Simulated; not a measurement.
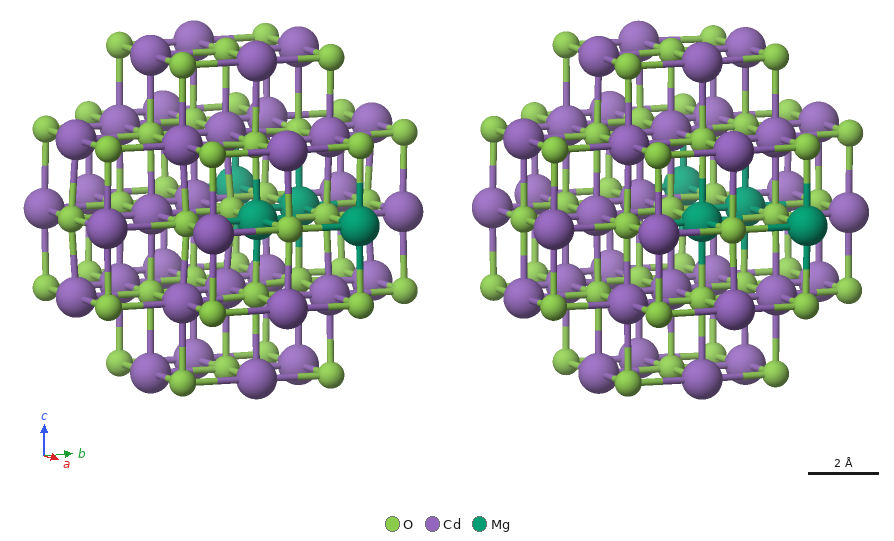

Two geometries of solid O₃₂Cd₂₈Mg₄ (a generated structure), drawn at one scale. One is the start of a relaxation, the other its converged end. The picture is a ball-and-stick view of the atoms within 5.8 Å of the atom that moves most (axes of the cell of the calculation (origin shifted)), seen slightly off an axis.

Computed with DFT, PBEsol, PAW, plane waves. (plane-wave cutoff 420 eV; k-point mesh 1 × 1 × 1; mesh shifted by (0.25, 0.25, 0.25); no spin polarisation; cell relaxed at fixed shape; force threshold 0.03 eV/Å; at most 80 steps)

Which of the two is the end point?

The left one is the relaxed one. An O atom moves most relative to the cell: 0.22 Å roughly along [2 3 0]. Largest moves by element: O 0.22 Å, Mg 0.15 Å, Cd 0.07 Å. Cell: a = b = c 9.267 → 9.292 Å (+0.3 %). Volume +0.8 %. Near-neighbour distances that change, for instance: Mg–O 2.337 → 2.622 Å, Cd–O 2.283 → 2.535 Å, Mg–O 2.341 → 2.134 Å, Mg–O 2.356 → 2.156 Å. Bond angles that change, for instance: Cd–O–Cd 179.5° → 170.7°, Cd–O–Cd 179.7° → 172.3°, Cd–O–Mg 89.1° → 96.4°. The space group stays P1 (No. 1). After 6 geometry steps the energy has fallen by 21.3 meV per atom. The largest force component goes from 1.1 to 0.014 eV/Å. Pressure: 2.13 GPa at the start and 0.05 GPa at the end.

Run time: a run of the calculation behind this (64 atoms in its input) took 26 s on one NVIDIA H100 GPU, with 2 threads of AMD EPYC 7R13. Launch command: `dft run in.yaml --threads 2 --pin off --max-ram 20900MiB --runs-dir r --events-out ev --progress --plain --backend cuda --devices 0, --max-vram 18GiB`. The host was shared, so the time is rough. The program was a development build.
